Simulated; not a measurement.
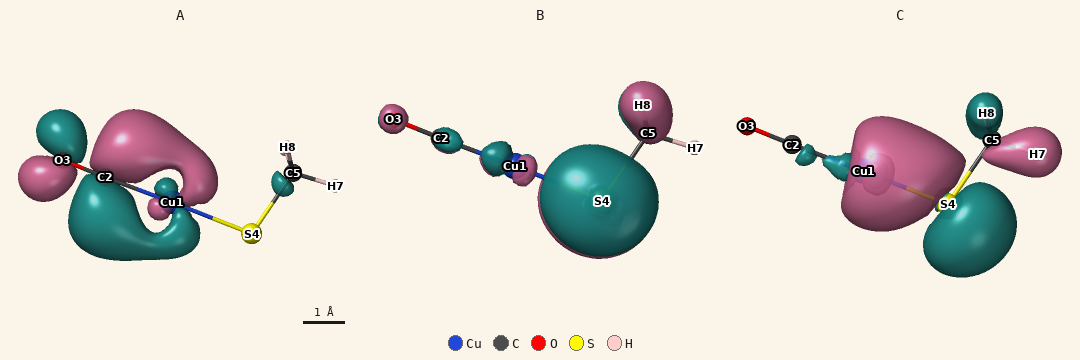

Figure. C2H3CuOS (Cu(CO)(SMe)). Three frontier orbitals at ±0.1 Å⁻³ᐟ² (teal and pink are the two phases), in no order.

Geometry: r2SCAN-D4/def2-SVP.

Method: RKS PBE0-D4/def2-TZVP.

```yaml
atoms:
  - { symbol: Cu, position_ang: [0.4020, -0.9428, 0.9864] }
  - { symbol: C, position_ang: [0.4284, -0.9644, 2.7744] }
  - { symbol: O, position_ang: [0.4326, -0.9495, 3.9164] }
  - { symbol: S, position_ang: [0.3851, -0.9541, -1.1399] }
  - { symbol: C, position_ang: [-0.3058, 0.6990, -1.5517] }
  - { symbol: H, position_ang: [-1.3262, 0.8251, -1.1612] }
  - { symbol: H, position_ang: [-0.3463, 0.7729, -2.6484] }
  - { symbol: H, position_ang: [0.3302, 1.5138, -1.1760] }
```

Question: Which picture is the HOMO−1, the HOMO and the LUMO?

Answer: C is the HOMO−1 (−6.93 eV). By Hirshfeld shares it lies mainly on S4 (about 60 %), Cu1 (about 25 %) and C5 (about 5 %). B is the HOMO (−5.95 eV). It lies mainly on S4 (about 75 %) and Cu1 (about 10 %); largely a lone pair of S4. A is the LUMO (−2.45 eV). It lies mainly on C2 (about 50 %), O3 (about 25 %) and Cu1 (about 25 %).

Question: What is the HOMO–LUMO gap?

Answer: 3.50 eV between the orbital energies.

Timing: the PBE0-D4/def2-TZVP single point behind this (8 atoms in its input) took 1.1 s (wall time) on 4 threads of AMD EPYC 9R45. Launch command: `dft run in.yaml --threads 4 --pin off --events-out ev --progress --plain --max-ram 3916MiB`. The host was shared, so the time is rough. The program was a development build.
